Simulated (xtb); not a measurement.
# Geometry relaxation of C₄H₈OSi (part 2 of 5)

Continued. System: C₄H₈OSi. Method: GFN1-xTB (xtb 6.7.1). The geometry comes from this level: GFN2-xTB.

Geometry of the input (Å):
```
O  -1.8887  -0.9049  1.2381
C  -0.9121  -0.2887  0.9138
C  0.3753  0.0782  1.6233
C  0.7429  0.9518  0.4120
C  -0.4985  0.4242  -0.3370
Si -0.1473  -0.7888  -1.7690
H  1.0287  -0.7781  1.7843
H  0.2409  0.5939  2.5724
H  1.7015  0.7211  -0.0496
H  0.7031  2.0190  0.6221
H  -1.2094  1.1790  -0.6725
H  0.8047  -1.7961  -1.2966
H  0.4603  -0.0089  -2.8499
H  -1.4014  -1.4016  -2.1914
```

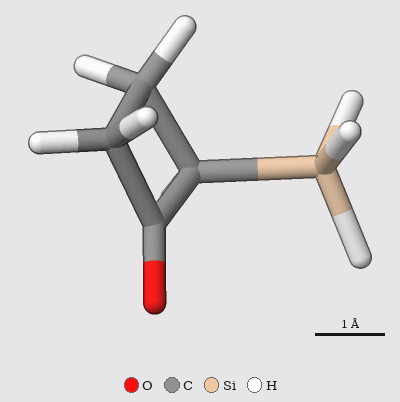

**Figure 1.** The structure as given in the input (stick view, seen at a tilt).

## Output, continued
```
 iter      E             dE          RMSdq      gap      omega  full diag
   1    -19.5124607 -0.195125E+02  0.719E-03    4.19       0.0  T
   2    -19.5124617 -0.100547E-05  0.298E-03    4.19       9.0  T
   3    -19.5124617 -0.213878E-07  0.155E-03    4.19      17.2  T
   4    -19.5124617 -0.225575E-08  0.338E-04    4.19      79.2  T
   5    -19.5124617 -0.210395E-09  0.866E-05    4.19     308.6  T
   6    -19.5124617 -0.268372E-10  0.357E-05    4.19     749.2  T
     SCC iter.                  ...        0 min,  0.004 sec
     gradient                   ...        0 min,  0.013 sec
 * total energy  :   -19.3041913 Eh     change       -0.3682133E-04 Eh
   gradient norm :     0.0016283 Eh/α   predicted    -0.2929633E-04 ( -20.44%)
   displ. norm   :     0.0682630 α      lambda       -0.1575035E-04
   maximum displ.:     0.0610821 α      in ANC's #2, #1, #3, ...

........................................................................
.............................. CYCLE    6 ..............................
........................................................................

 iter      E             dE          RMSdq      gap      omega  full diag
   1    -19.5127327 -0.195127E+02  0.314E-03    4.19       0.0  T
   2    -19.5127329 -0.180535E-06  0.158E-03    4.19      16.9  T
   3    -19.5127329 -0.934955E-08  0.733E-04    4.19      36.5  T
   4    -19.5127329 -0.129860E-08  0.252E-04    4.19     105.9  T
   5    -19.5127329 -0.125539E-09  0.952E-05    4.19     280.7  T
   6    -19.5127329 -0.103881E-10  0.132E-05    4.19    2022.7  T
     SCC iter.                  ...        0 min,  0.004 sec
     gradient                   ...        0 min,  0.013 sec
 * total energy  :   -19.3042070 Eh     change       -0.1566786E-04 Eh
   gradient norm :     0.0017077 Eh/α   predicted    -0.7891672E-05 ( -49.63%)
   displ. norm   :     0.0407548 α      lambda       -0.9007728E-05
   maximum displ.:     0.0342358 α      in ANC's #2, #3, #1, ...

........................................................................
.............................. CYCLE    7 ..............................
........................................................................

 iter      E             dE          RMSdq      gap      omega  full diag
   1    -19.5127110 -0.195127E+02  0.230E-03    4.19       0.0  T
   2    -19.5127111 -0.897039E-07  0.101E-03    4.19      26.5  T
   3    -19.5127111 -0.350325E-08  0.495E-04    4.19      54.0  T
   4    -19.5127111 -0.218126E-09  0.193E-04    4.19     138.6  T
   5    -19.5127111 -0.118234E-09  0.445E-05    4.19     600.7  T
     SCC iter.                  ...        0 min,  0.003 sec
     gradient                   ...        0 min,  0.014 sec
 * total energy  :   -19.3042175 Eh     change       -0.1053062E-04 Eh
   gradient norm :     0.0008885 Eh/α   predicted    -0.4506342E-05 ( -57.21%)
   displ. norm   :     0.0480745 α      lambda       -0.6721191E-05
   maximum displ.:     0.0395661 α      in ANC's #2, #3, #1, ...

........................................................................
.............................. CYCLE    8 ..............................
........................................................................

 iter      E             dE          RMSdq      gap      omega  full diag
   1    -19.5125609 -0.195126E+02  0.160E-03    4.20       0.0  T
   2    -19.5125609 -0.185421E-07  0.666E-04    4.20      40.1  T
   3    -19.5125609 -0.649599E-09  0.297E-04    4.20      90.0  T
   4    -19.5125609 -0.154152E-09  0.102E-04    4.20     262.1  T
   5    -19.5125609 -0.271072E-10  0.325E-05    4.20     822.1  T
     SCC iter.                  ...        0 min,  0.003 sec
     gradient                   ...        0 min,  0.013 sec
 * total energy  :   -19.3042251 Eh     change       -0.7512569E-05 Eh
   gradient norm :     0.0005536 Eh/α   predicted    -0.3364209E-05 ( -55.22%)
   displ. norm   :     0.0383199 α      lambda       -0.3137138E-05
   maximum displ.:     0.0311195 α      in ANC's #2, #1, #3, ...

........................................................................
.............................. CYCLE    9 ..............................
........................................................................

 iter      E             dE          RMSdq      gap      omega  full diag
   1    -19.5125626 -0.195126E+02  0.706E-04    4.20       0.0  T
   2    -19.5125626 -0.302138E-08  0.335E-04    4.20      79.8  T
   3    -19.5125626 -0.104517E-09  0.124E-04    4.20     215.0  T
   4    -19.5125626 -0.346390E-11  0.274E-05    4.20     975.0  T
     SCC iter.                  ...        0 min,  0.003 sec
     gradient                   ...        0 min,  0.015 sec
 * total energy  :   -19.3042287 Eh     change       -0.3685708E-05 Eh
   gradient norm :     0.0004476 Eh/α   predicted    -0.1569515E-05 ( -57.42%)
   displ. norm   :     0.0310094 α      lambda       -0.1880209E-05
   maximum displ.:     0.0251053 α      in ANC's #2, #1, #3, ...

........................................................................
.............................. CYCLE   10 ..............................
........................................................................

 iter      E             dE          RMSdq      gap      omega  full diag
   1    -19.5125661 -0.195126E+02  0.777E-04    4.20       0.0  T
   2    -19.5125661 -0.618649E-08  0.351E-04    4.20      76.2  T
   3    -19.5125661 -0.185985E-09  0.151E-04    4.20     176.9  T
   4    -19.5125661 -0.113758E-10  0.382E-05    4.20     700.1  T
     SCC iter.                  ...        0 min,  0.003 sec
     gradient                   ...        0 min,  0.014 sec
 * total energy  :   -19.3042310 Eh     change       -0.2257830E-05 Eh
   gradient norm :     0.0003096 Eh/α   predicted    -0.9404699E-06 ( -58.35%)
   displ. norm   :     0.0313619 α      lambda       -0.1506610E-05
   maximum displ.:     0.0251466 α      in ANC's #2, #1, #4, ...

........................................................................
.............................. CYCLE   11 ..............................
........................................................................

 iter      E             dE          RMSdq      gap      omega  full diag
   1    -19.5126110 -0.195126E+02  0.786E-04    4.20       0.0  T
   2    -19.5126110 -0.924148E-08  0.318E-04    4.20      84.1  T
   3    -19.5126110 -0.120096E-09  0.155E-04    4.20     172.2  T
   4    -19.5126110 -0.133795E-10  0.335E-05    4.20     798.2  T
     SCC iter.                  ...        0 min,  0.004 sec
     gradient                   ...        0 min,  0.013 sec
 * total energy  :   -19.3042328 Eh     change       -0.1758776E-05 Eh
   gradient norm :     0.0002450 Eh/α   predicted    -0.7537898E-06 ( -57.14%)
   displ. norm   :     0.0335928 α      lambda       -0.1307753E-05
   maximum displ.:     0.0265783 α      in ANC's #2, #4, #1, ...

........................................................................
.............................. CYCLE   12 ..............................
........................................................................

 iter      E             dE          RMSdq      gap      omega  full diag
   1    -19.5126189 -0.195126E+02  0.703E-04    4.20       0.0  T
   2    -19.5126189 -0.397313E-08  0.297E-04    4.20      89.9  T
   3    -19.5126189 -0.155101E-09  0.123E-04    4.20     216.8  T
   4    -19.5126189 -0.268443E-10  0.390E-05    4.20     685.8  T
     SCC iter.                  ...        0 min,  0.003 sec
     gradient                   ...        0 min,  0.014 sec
 * total energy  :   -19.3042342 Eh     change       -0.1465585E-05 Eh
   gradient norm :     0.0002184 Eh/α   predicted    -0.6545859E-06 ( -55.34%)
   displ. norm   :     0.0430208 α      lambda       -0.1295380E-05
   maximum displ.:     0.0325468 α      in ANC's #2, #4, #1, ...

........................................................................
.............................. CYCLE   13 ..............................
........................................................................

 iter      E             dE          RMSdq      gap      omega  full diag
   1    -19.5126159 -0.195126E+02  0.106E-03    4.20       0.0  T
   2    -19.5126160 -0.113939E-07  0.464E-04    4.20      57.7  T
   3    -19.5126160 -0.275914E-09  0.185E-04    4.20     144.3  T
   4    -19.5126160 -0.455032E-10  0.594E-05    4.20     449.7  T
     SCC iter.                  ...        0 min,  0.003 sec
     gradient                   ...        0 min,  0.013 sec
 * total energy  :   -19.3042355 Eh     change       -0.1239683E-05 Eh
   gradient norm :     0.0002167 Eh/α   predicted    -0.6495656E-06 ( -47.60%)
   displ. norm   :     0.0236769 α      lambda       -0.6335152E-06
   maximum displ.:     0.0145258 α      in ANC's #2, #3, #4, ...

........................................................................
.............................. CYCLE   14 ..............................
........................................................................

 iter      E             dE          RMSdq      gap      omega  full diag
   1    -19.5126350 -0.195126E+02  0.768E-04    4.19       0.0  T
   2    -19.5126350 -0.704441E-08  0.289E-04    4.19      92.5  T
   3    -19.5126350 -0.237787E-09  0.113E-04    4.19     236.6  T
   4    -19.5126350 -0.360103E-10  0.369E-05    4.19     725.0  T
     SCC iter.                  ...        0 min,  0.003 sec
     gradient                   ...        0 min,  0.013 sec
 * total energy  :   -19.3042361 Eh     change       -0.6764055E-06 Eh
   gradient norm :     0.0001545 Eh/α   predicted    -0.3158639E-06 ( -53.30%)
   displ. norm   :     0.0099265 α      lambda       -0.3129061E-06
   maximum displ.:     0.0084937 α      in ANC's #3, #1, #4, ...

........................................................................
.............................. CYCLE   15 ..............................
........................................................................

 iter      E             dE          RMSdq      gap      omega  full diag
   1    -19.5126287 -0.195126E+02  0.438E-04    4.19       0.0  T
   2    -19.5126287 -0.367303E-08  0.170E-04    4.19     156.9  T
   3    -19.5126287 -0.935110E-10  0.716E-05    4.19     373.5  T
     SCC iter.                  ...        0 min,  0.002 sec
     gradient                   ...        0 min,  0.013 sec
 * total energy  :   -19.3042365 Eh     change       -0.3757900E-06 Eh
   gradient norm :     0.0000628 Eh/α   predicted    -0.1568089E-06 ( -58.27%)
   displ. norm   :     0.0098009 α      lambda       -0.1812023E-06
   maximum displ.:     0.0068957 α      in ANC's #3, #1, #2, ...

........................................................................
.............................. CYCLE   16 ..............................
........................................................................

 iter      E             dE          RMSdq      gap      omega  full diag
   1    -19.5126094 -0.195126E+02  0.295E-04    4.19       0.0  T
   2    -19.5126094 -0.150016E-08  0.133E-04    4.19     200.8  T
   3    -19.5126094 -0.481997E-10  0.641E-05    4.19     416.7  T
     SCC iter.                  ...        0 min,  0.002 sec
     gradient                   ...        0 min,  0.013 sec
 * total energy  :   -19.3042367 Eh     change       -0.1980415E-06 Eh
   gradient norm :     0.0000373 Eh/α   predicted    -0.9047361E-07 ( -54.32%)
   displ. norm   :     0.0054832 α      lambda       -0.5454528E-07
   maximum displ.:     0.0044116 α      in ANC's #3, #1, #2, ...

........................................................................
.............................. CYCLE   17 ..............................
........................................................................

 iter      E             dE          RMSdq      gap      omega  full diag
   1    -19.5126011 -0.195126E+02  0.150E-04    4.19       0.0  T
   2    -19.5126011 -0.398881E-09  0.623E-05    4.19     429.0  T
   3    -19.5126011 -0.111520E-10  0.300E-05    4.19     891.8  T
     SCC iter.                  ...        0 min,  0.002 sec
     gradient                   ...        0 min,  0.013 sec
 * total energy  :   -19.3042368 Eh     change       -0.6188652E-07 Eh
   gradient norm :     0.0000309 Eh/α   predicted    -0.2852077E-07 ( -53.91%)
   displ. norm   :     0.0028878 α      lambda       -0.2144845E-07
   maximum displ.:     0.0024528 α      in ANC's #3, #1, #4, ...

   *** GEOMETRY OPTIMIZATION CONVERGED AFTER 17 ITERATIONS ***

------------------------------------------------------------------------
 total energy gain   :        -0.0011887 Eh       -0.7459 kcal/mol
 total RMSD          :         0.1411766 a0        0.0747 Å
 total power (kW/mol):        -0.1835829 (step)   -6.7442 (real)
------------------------------------------------------------------------

 ANCopt (total)                0 d,  0 h,  0 min,  0.463 sec
 optimizer setup                ...        0 min,  0.000 sec (  0.046%)
 model hessian                  ...        0 min,  0.005 sec (  1.170%)
 ANC generation                 ...        0 min,  0.001 sec (  0.115%)
 coordinate transformation      ...        0 min,  0.000 sec (  0.074%)
 single point calculation       ...        0 min,  0.449 sec ( 97.120%)
 optimization log               ...        0 min,  0.003 sec (  0.542%)
 hessian update                 ...        0 min,  0.000 sec (  0.060%)
 rational function              ...        0 min,  0.003 sec (  0.620%)

================
 final structure:
================
14
 xtb: 6.7.1
O           -1.88939050512591       -0.89675817015910        1.27507838064713
C           -0.90904807157188       -0.30329840888433        0.94158543723730
C            0.35730989352370        0.10982880878120        1.66780110529644
C            0.76217541142800        0.92389321162452        0.42461287790209
C           -0.48425306476675        0.37806397956735       -0.34953562501675
Si          -0.14291619698481       -0.78038471148094       -1.82593657731423
H            1.01395343998629       -0.73165667482950        1.89241757522120
H            0.18716868091870        0.68390000616299        2.57864426896684
H            1.73273775509821        0.65264749299466        0.00182456976470
H            0.72920888729367        2.00236105493440        0.57989765599112
H           -1.20652887625137        1.16561425935565       -0.60622504119566
H            0.81909449242602       -1.79089466074301       -1.41913645174570
H            0.41510842114553       -0.00707772662677       -2.92257003475641
H           -1.38460026711940       -1.40623846069708       -2.23845814099808

 Bond Distances (Angstroems)
```

The xtb run behind this (14 atoms in its input) took 3 s (wall time) on one thread of AMD EPYC 7571. Launch command: `xtb struc.xyz --gfn 1 --ohess vtight --chrg 0 -P 1 > struc.out 2> xtb.err`. The host was shared, so the time is rough.
